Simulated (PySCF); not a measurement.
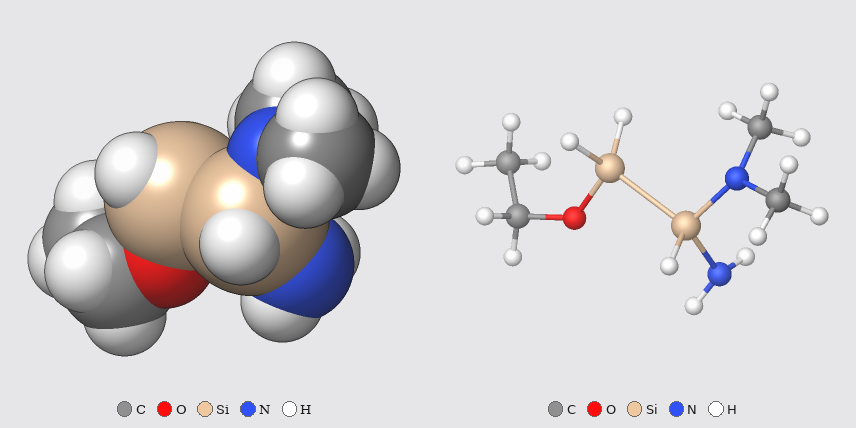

Both panels show the same species.

The geometry was computed by an optimisation with GFN2-xTB. No frequency run is at hand to confirm it as a minimum.

Give the formula.

C4H16N2OSi2, 25 atoms: 4 carbon, 16 hydrogen, 2 nitrogen, 1 oxygen and 2 silicon.

Give a SMILES string for it.

CCO[SiH2][Si@@H](N)N(C)C

Which point group does it belong to?

C1.

The parts below concern this one geometry. Atoms keep their numbers from picture to picture.

**NMR shielding**

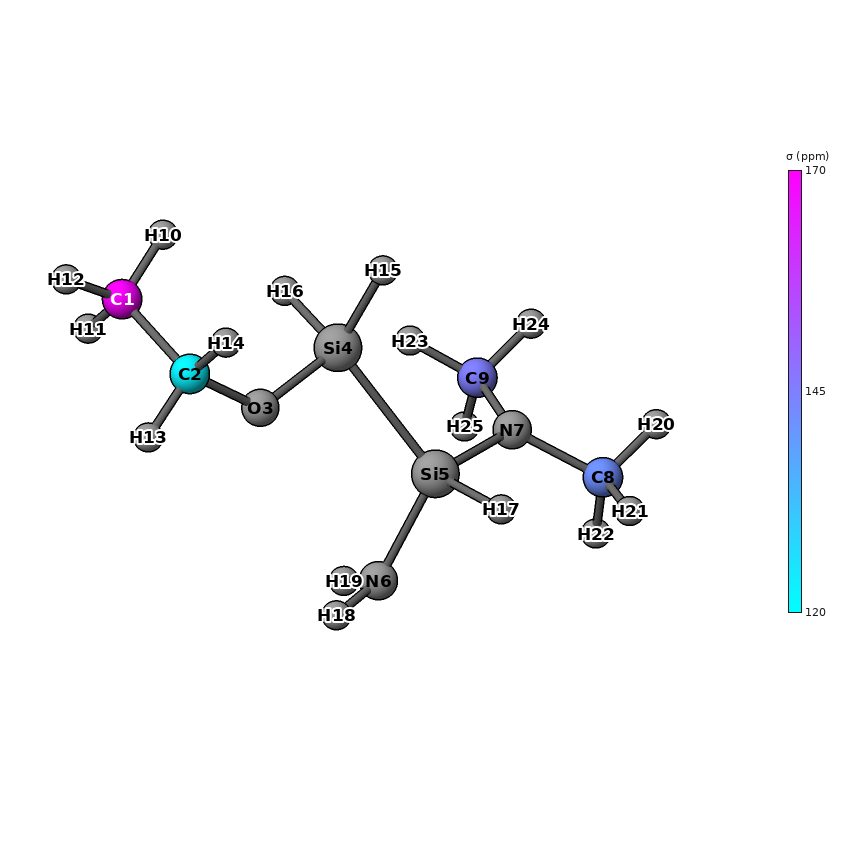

Atoms are coloured by their isotropic NMR shieldings (C only, the others grey). No frequency run is at hand to confirm it as a minimum. Level of theory: GIAO PBE0/pcSseg-1 NMR shielding, non-relativistic, gas phase (PySCF 2.14.0).

Give the isotropic NMR shieldings of the C atoms atom by atom.

```json
{"atom": "C1", "σ (ppm)": "169.1"}
{"atom": "C2", "σ (ppm)": "122.2"}
{"atom": "C8", "σ (ppm)": "141.7"}
{"atom": "C9", "σ (ppm)": "145.2"}
```

**Electronic properties**

No frequency run is at hand to confirm it as a minimum. Properties computed with PBE0/pcSseg-1, gas phase (PySCF 2.14.0).

What does the calculation give?

- dipole moment: 1.50 D
- HOMO energy (Kohn–Sham orbital): −6.27 eV
- LUMO energy (Kohn–Sham orbital): 0.11 eV
- HOMO–LUMO gap: 6.38 eV

**Bond orders**

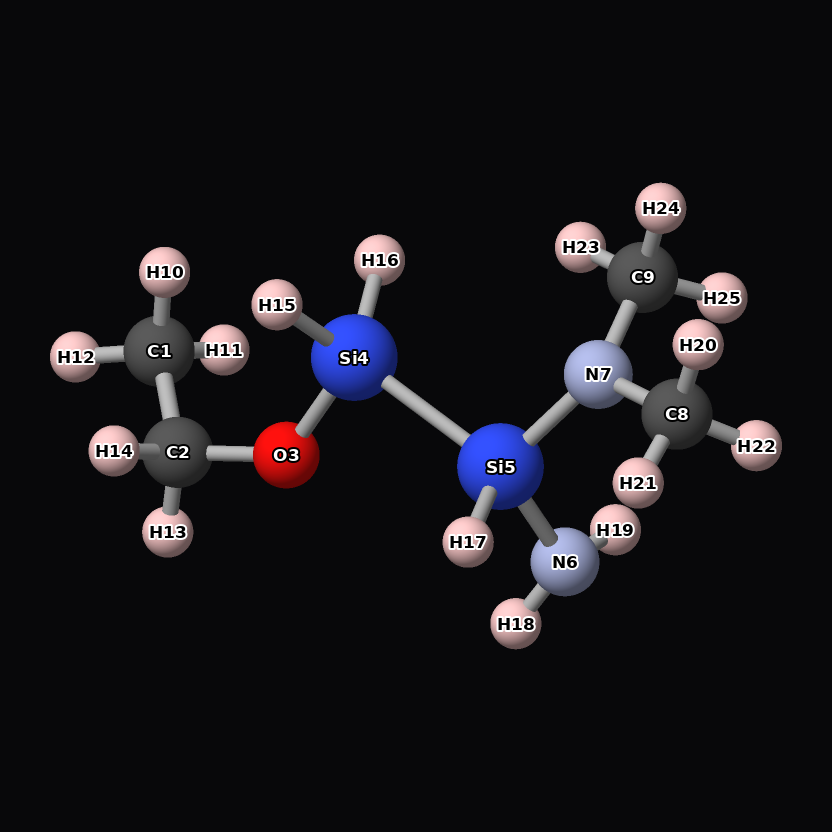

The thickness of each stick grows with its Mayer bond order. No frequency run is at hand to confirm it as a minimum. Level of theory: PBE0/pcSseg-1 (PySCF 2.14.0).

List the Mayer bond orders of C1–C2, C2–O3, O3–Si4, Si4–Si5, Si5–N6, Si5–N7, N7–C8, N7–C9 (bonds between heavy atoms, one of each equivalent set).

| bond | Mayer order | length (Å) |
| --- | --- | --- |
| C1–C2 | 1.06 | 1.520 |
| C2–O3 | 0.89 | 1.397 |
| O3–Si4 | 0.92 | 1.628 |
| Si4–Si5 | 0.89 | 2.291 |
| Si5–N6 | 1.00 | 1.745 |
| Si5–N7 | 0.96 | 1.725 |
| N7–C8 | 0.96 | 1.438 |
| N7–C9 | 0.97 | 1.439 |

**Charges**

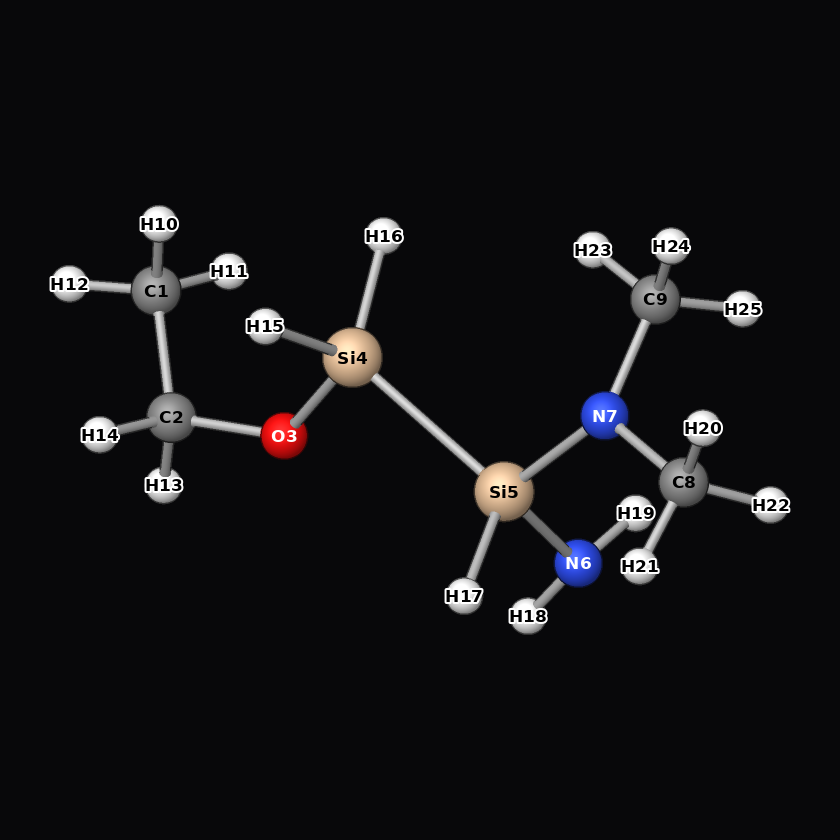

The questions are on Hirshfeld charges. No frequency run is at hand to confirm it as a minimum. Level of theory: PBE0/pcSseg-1, gas phase (PySCF 2.14.0).

Give the Hirshfeld charges atom by atom.

```csv
atom,value (e)
C1,−0.12
C2,0.01
O3,−0.23
Si4,0.28
Si5,0.33
N6,−0.32
N7,−0.18
C8,−0.07
C9,−0.07
H10,0.04
H11,0.04
H12,0.05
H13,0.04
H14,0.04
H15,−0.09
H16,−0.09
H17,−0.09
H18,0.11
H19,0.11
H20,0.04
H21,0.05
H22,0.03
H23,0.04
H24,0.04
H25,0.03
```

The geometry is semi-empirical. Around Si such bond lengths and angles can be off by a tenth of an ångström or more and by several degrees, and values that hang on the shape move with them.

Timing: the PBE0/pcSseg-1 NMR shielding run behind this (25 atoms in its input) needed 75 s of wall time on one thread of Arm Neoverse V1, with a peak memory of 1.1 GiB. The host was shared with other jobs.
